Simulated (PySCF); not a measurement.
# NMR shielding calculation of C3H7FSi

System: C3H7FSi, SMILES C=CC[SiH2]F.
Method: GIAO PBE0/pcSseg-1 NMR shielding, non-relativistic, gas phase (PySCF 2.14.0).

The geometry comes from this level: GFN2-xTB, NEB image 2 of 0 to 8. It belongs to a series of runs on one base structure; here: NEB image 2 of 0 to 8. Figures and captions count atoms from 1; the log counts them from 0 in places.

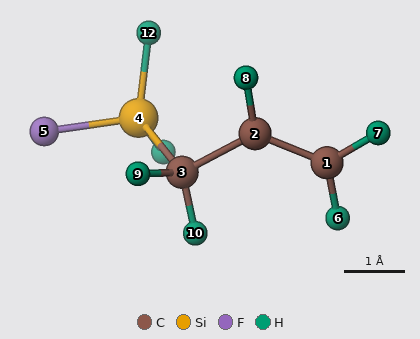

Fig. 1: The structure (ball-and-stick view, seen at a tilt; atoms are numbered from 1 in the order of the input). Bond lengths as drawn: C–C 1.32 to 1.49 Å, C–H 1.08 to 1.09 Å, C–Si 1.91 Å, F–Si 1.61 Å and H–Si 1.45 to 1.46 Å.

**The input**
```
{"job": {"kind": "nmr", "xc": "PBE0", "basis": "pcSseg-1", "pop": false}, "charge": 0, "multiplicity": 1}
C      2.035200     0.071900    -0.450800
C      1.045900    -0.076700     0.410500
C     -0.259300    -0.721800     0.097200
Si    -1.688800     0.535900     0.015500
F     -3.026500    -0.239500     0.481000
H      1.957000    -0.280400    -1.466500
H      2.965200     0.541900    -0.181700
H      1.145400     0.291700     1.423300
H     -0.489700    -1.459100     0.870200
H     -0.181300    -1.257400    -0.850600
H     -1.966200     0.970800    -1.345200
H     -1.535800     1.622000     0.971000
```

The first line tells a small driver script what to run in PySCF; the rest is the geometry in Å.

Run on 1 CPU thread, shared host.

Command:
```bash
OMP_NUM_THREADS=1 python <driver script> task.json out
```

**The program's output**
```
coarse grid: 10312 points
cycle   1  E = -507.3945342311  dE =  3.318e-01  |g| = 6.060e-01  |ddm| = 2.990e+00
cycle   2  E = -507.3421567521  dE =  5.238e-02  |g| = 8.616e-01  |ddm| = 1.068e+00
cycle   3  E = -507.4633730759  dE = -1.212e-01  |g| = 7.474e-02  |ddm| = 6.372e-01
cycle   4  E = -507.4644212919  dE = -1.048e-03  |g| = 2.467e-02  |ddm| = 7.397e-02
cycle   5  E = -507.4645591610  dE = -1.379e-04  |g| = 5.465e-03  |ddm| = 2.347e-02
cycle   6  E = -507.4645646224  dE = -5.461e-06  |g| = 2.767e-03  |ddm| = 6.136e-03
final grid: 94760 points
cycle   7  E = -507.4993167649  dE = -1.757e-05  |g| = 7.692e-03  |ddm| = 1.958e-02
cycle   8  E = -507.4992977130  dE =  1.905e-05  |g| = 1.148e-02  |ddm| = 1.509e-02
cycle   9  E = -507.4993320332  dE = -3.432e-05  |g| = 1.399e-03  |ddm| = 9.375e-03
cycle  10  E = -507.4993325182  dE = -4.850e-07  |g| = 1.454e-04  |ddm| = 1.095e-03
cycle  11  E = -507.4993325230  dE = -4.738e-09  |g| = 3.530e-05  |ddm| = 1.565e-04
cycle  12  E = -507.4993325232  dE = -2.331e-10  |g| = 1.118e-05  |ddm| = 4.011e-05
```

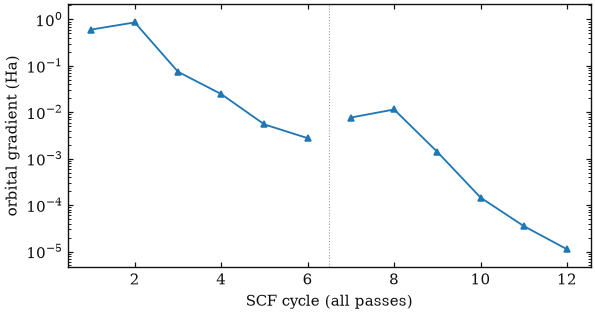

Fig. 2: Convergence of the self-consistent field: orbital gradient against the SCF cycle. The dotted line marks the change from a coarse to the final integration grid. The first 6 cycles use a coarse grid, the final grid takes over at cycle 7, and the field converges after 12 cycles in all.

```
converged SCF energy = -507.4993325232

GIAO shielding tensors (ppm)
atom      isotropic    diamagn.    paramagn.     s11        s22        s33       span
  0 C       64.986     254.244    -189.258    -47.357     86.334    155.983    203.340
  1 C       48.282     257.047    -208.765    -71.600     53.579    162.866    234.466
  2 C      159.746     253.790     -94.045    136.839    157.288    185.110     48.272
  3 Si     347.230     876.864    -529.634    309.110    329.901    402.678     93.568
  4 F      386.115     466.663     -80.547    361.596    369.713    427.037     65.441
  5 H       26.411      31.652      -5.241     23.208     25.778     30.247      7.038
  6 H       26.547      29.582      -3.035     23.580     25.610     30.452      6.872
  7 H       25.666      32.082      -6.417     23.861     24.903     28.233      4.372
  8 H       29.594      30.792      -1.198     25.759     28.087     34.937      9.178
  9 H       29.417      32.238      -2.822     26.235     28.906     33.108      6.873
 10 H       26.643      28.942      -2.300     23.353     25.409     31.166      7.814
 11 H       26.767      29.170      -2.403     23.459     25.895     30.946      7.487
```

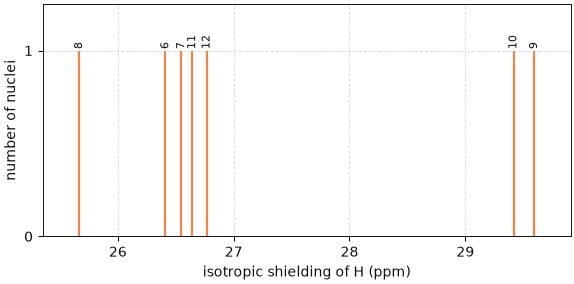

Fig. 3: Isotropic shieldings of the hydrogen nuclei in this fixed geometry, labelled by atom number; shielding grows to the right, so chemical shift grows to the left. The least shielded is H8 (25.7 ppm), the most shielded H9 (29.6 ppm).

**Summary**

| quantity | value |
| --- | --- |
| outcome | converged |
| total energy | −507.499333 hartree |
| HOMO | −7.43 eV |
| LUMO | 0.06 eV |
| dipole moment | 1.55 D |
| isotropic shielding, C | 48.3 to 159.7 ppm |
| isotropic shielding, Si | 347.2 ppm |
| isotropic shielding, F | 386.1 ppm |
| isotropic shielding, H | 25.7 to 29.6 ppm |
| wall time | 22 s |
| peak memory | 0.63 GiB |

Hardware used: one thread of Intel Xeon at 2.5 GHz. The machine was shared with other jobs.
